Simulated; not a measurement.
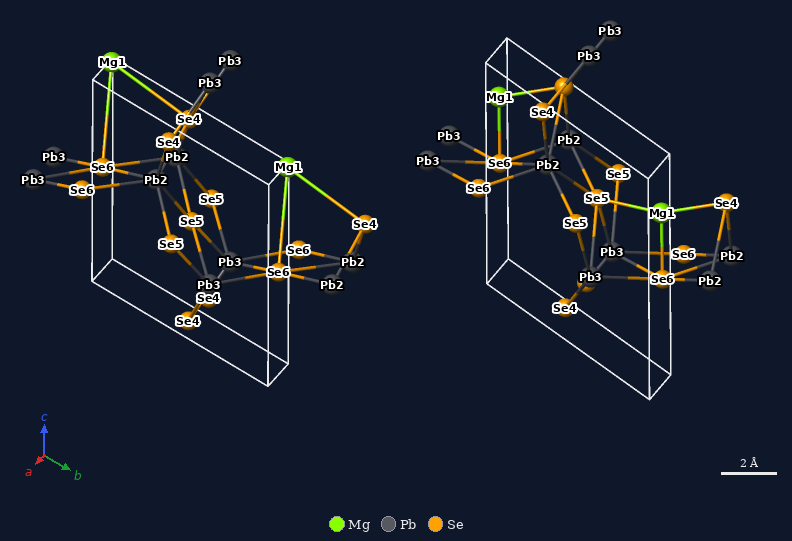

Two geometries of solid MgPb₂Se₃ (built on the YB2Ru3-191 type type), drawn at one scale. One is the start of a relaxation, the other its converged end. The picture is a ball-and-stick view of the cell of the calculation, reduced to other axes, seen slightly off an axis. Lengths and directions refer to the drawn axes.

All numbers below come from DFT, PBEsol, plane waves, PAW. Set-up: plane-wave cutoff 420 eV; k-point mesh 6 × 6 × 6; occupations fermi dirac; smearing width 0.05 eV; no spin polarisation; cell and atoms relaxed; force threshold 0.01 eV/Å; at most 120 steps.

### Which of the two is the end point?

The right one is the relaxed one. Case: shaken. The energy falls by 576 meV per atom in 17 accepted moves (18 points after the start). Largest force component: 1.7 eV/Å at the start, 0.0025 eV/Å at the end. Pressure: 1.78 GPa at the start and 0.00 GPa at the end. At 1 point the geometry stayed and the basis and grid were re-selected for the new cell (energy shift of 0.3 meV per atom at most each time). Mg1 moves most relative to the cell: 2.32 Å along [2 0 −1]. By element the largest moves are Mg 2.32 Å, Se 0.99 Å, Pb 0.69 Å. The drawn cell changes as follows: a 3.783 → 4.102 Å (+8.4 %), b 7.598 → 7.397 Å (−2.7 %), c 7.627 → 8.347 Å (+9.4 %), α 119.0° → 124.3°, β 91.0° → 91.6°, γ 90.1° → 89.1°; the volume changes by +9.1 %. Near-neighbour distances that change, for instance: Mg1–Se5 4.135 → 2.481 Å, Mg1–Se6 4.010 → 2.537 Å, Mg1–Se4 3.933 → 2.481 Å, Pb2–Se4 2.913 → 3.382 Å. New bonds form, among them: Mg1–Se5 (4.13 → 2.48 Å). Among the angles between lasting bonds that change: Pb2–Se5–Pb3 172.6° → 152.2°, Pb2–Se6–Pb3 178.5° → 158.4°, Pb2–Se6–Pb3 173.6° → 158.4°. The space group (tolerance 0.01 Å) goes from P1 (No. 1) to Cm (No. 8).

Timing: the PBEsol relaxation behind this (6 atoms in its input) took 23 min on 2 threads of Arm Neoverse V1, with a peak memory of 1.2 GiB. Launch command: `dft run input.yaml --threads 2 --pin off --max-ram 2211MiB --backend cpu --events-out ev --progress --plain --runs-dir out`. The host was shared, so the time is rough. The program was a development build.
